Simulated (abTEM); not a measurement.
# YPb₃ along [110]: contrast against defocus

YPb₃ in the cubic space group Pm3̄m, a = 4.899 Å. Simulated picture (abTEM, multislice) for a parallel beam of 100 keV electrons through 21 Å of crystal, with a spherical aberration of 2.0 µm and a 35 mrad aperture. Underfocus counts as positive. On the right, the intensity at the marked columns in five pictures at separate settings of the focus.

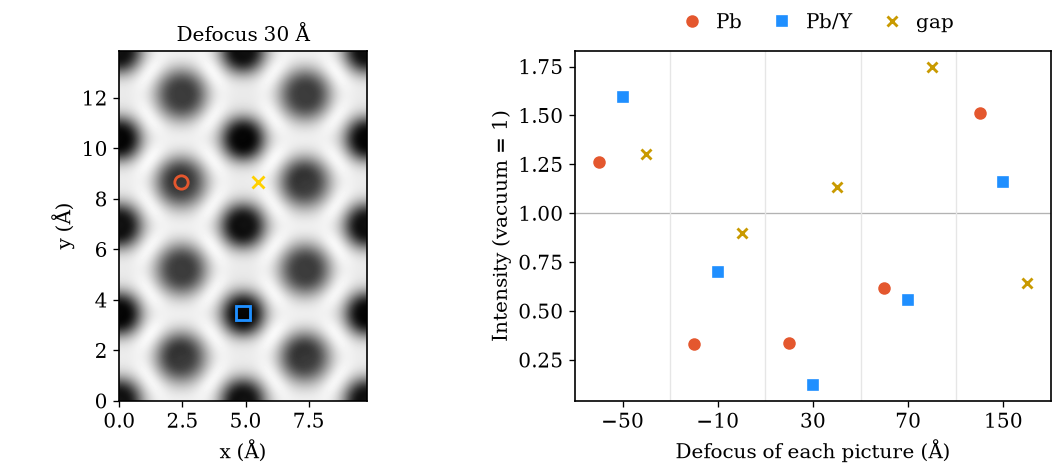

The Pb/Y column is dark at a defocus of 30 Å (0.12 of the vacuum level) and bright at −50 Å (1.59). Whether atoms look dark or bright is a matter of focus, which is why such pictures are read beside a simulation. In the picture shown, the darkest of these places is the Pb/Y column (0.12) and the brightest the gap (1.14). The structure is taken as given: this run doesn't tell whether it is the form that the compound takes at room conditions.

Cost of the run (abTEM, HRTEM image, YPb3): 8.8 s of wall time on 1 thread of Arm Neoverse N1, shared host.
